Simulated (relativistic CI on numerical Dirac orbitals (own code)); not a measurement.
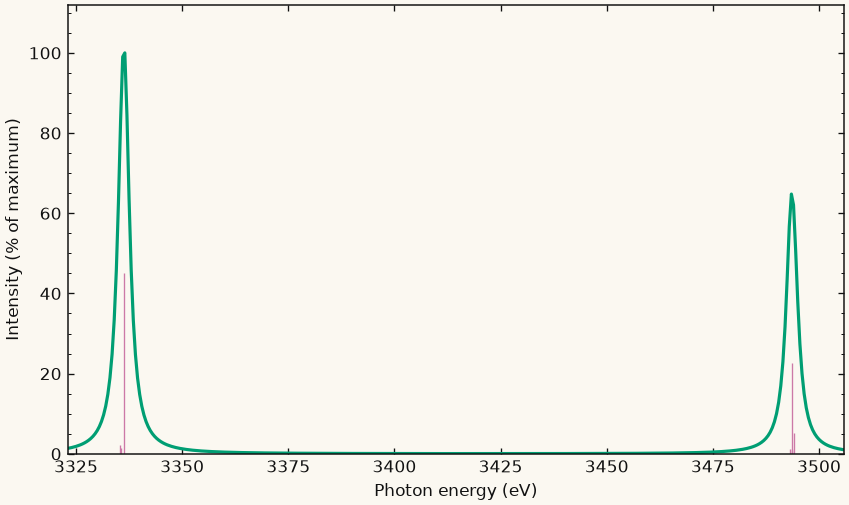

Computed core-level spectrum (absorption) of an ion of charge +4 in a field of Oh symmetry with B40 = −9,640, B60 = 1,960 cm⁻¹ (Wybourne parameters). Sticks are the strongest transitions, on a scale of their own. Multiplet model: relativistic Dirac–Coulomb–Breit theory, one configuration a step, Slater integrals scaled by 0.8, 80 K, Voigt broadening (Lorentzian 3 eV, Gaussian 0.5 eV full widths), computed with a radial Dirac CI code.

Which element and which edge or line is it?

Answer. M₄,₅ X-ray absorption of Th⁴⁺, initial configuration [Rn]. The main maxima lie at 3336.3 eV (100) and 3493.6 eV (65), heights in % of the largest; the centroid is at 3397.8 eV. The lower edge holds 0.61 of the intensity (branching ratio, edges parted at 3414 eV), and the core spin-orbit splitting of the orbitals is 163 eV. The ground state has S = 0.00.

Note: free-ion energies, so absolute edge positions are off by a few eV from solids.
